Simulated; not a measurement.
**C4HFS: density, localisation and related maps**

```xyz
7

F    -0.3625   -1.4520    1.9784
C    -0.1461   -0.8294    0.8297
C     0.0938   -1.3507   -0.3959
C     0.2226   -0.2965   -1.1067
C     0.1620    1.0075   -0.8428
S    -0.1687    0.9231    0.8788
H     0.2599    1.9300   -1.3871
```

Geometry: PBE0-D4/def2-TZVP.

Computed with RKS PBE0-D4/def2-TZVPP.

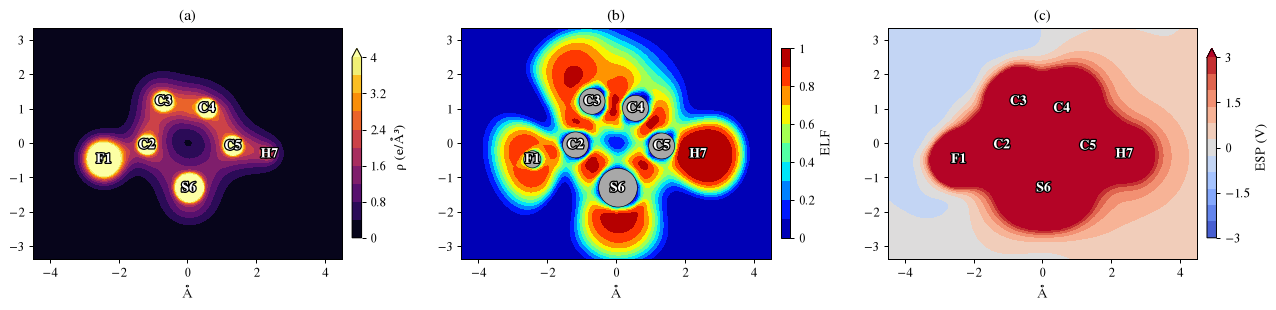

Figure 1. (a) total electron density; (b) electron localisation function; (c) molecular electrostatic potential on the molecular plane. Grey discs cover the atomic cores in the ELF map.

Interpret the plot.

- The plane passes through F, C, S and H nuclei.
- C–C (1.28 Å): ρ at the midpoint is about 2.6 e/Å³; the ELF peaks at about 0.90 between the atoms (a multiple bond).
- C–F (1.32 Å): ρ at the midpoint is about 2.4 e/Å³; the ELF peaks at about 0.85 between the atoms (a polar covalent bond).
- C–S (1.75 Å): the density is about 1.4 e/Å³ at the midpoint; the ELF peaks at about 0.95 between the atoms, as expected for a covalent bond.
- C–H (1.08 Å): ρ is about 2.1 e/Å³ halfway; the ELF climbs to about 1 towards the hydrogen, as it does in any bond to H: a covalent bond by its length.
- C–C (1.33 Å): ρ is about 2.2 e/Å³ halfway; the ELF peaks at about 0.90 between the atoms; a short, multiple covalent bond.
- The ELF also peaks beside S6, F1 and C3, away from the bonds: lone-pair regions.
- In this plane, outside the dense part of the molecule, the potential is most negative (−0.8 V) near C3.

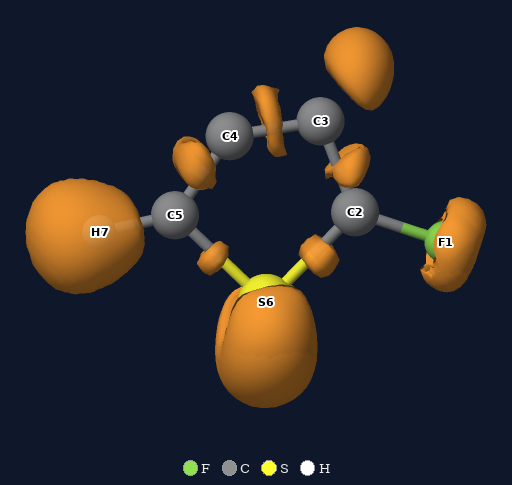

Figure 2. Isosurface of the electron localisation function at 0.85 (orange), seen across its widest extent. Only the valence region is drawn (cores and ρ < 0.01 e/Å³ removed).

What do the ELF domains correspond to?

The ELF exceeds this value in three regions between bonded C–C atoms (shared pairs), two regions between bonded C–S atoms (shared pairs), one region around a hydrogen nucleus, one lobe on C, pointing away from the bonds (lone pairs), one lobe on S, pointing away from the bonds (lone pairs, which may merge into one lobe) and one region wrapped around F (its lone pairs, merged into a ring or cap).

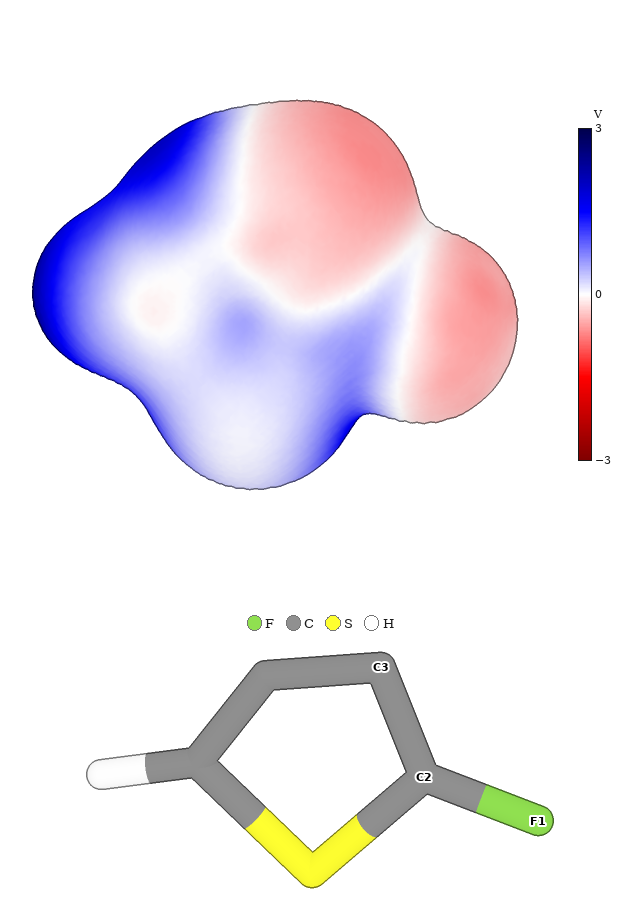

Figure 3. The molecular electrostatic potential painted on the density surface at 0.004 e/bohr³, seen at a tilt; red is negative and blue positive. The bare structure is drawn below in the same view.

Describe the electrostatic potential map.

The most negative region (about −0.7 V) lies over F1 and C3, the most positive (about +2.5 V) over H7.

Timing: the PBE0-D4/def2-TZVPP single point behind this (7 atoms in its input) took 4.4 s of wall time on 2 threads of Arm Neoverse V1. Command: `dft run in.yaml --threads 2 --pin off --events-out ev --progress --plain --max-ram 4352MiB`. The host was shared with other jobs. The program was a development build.
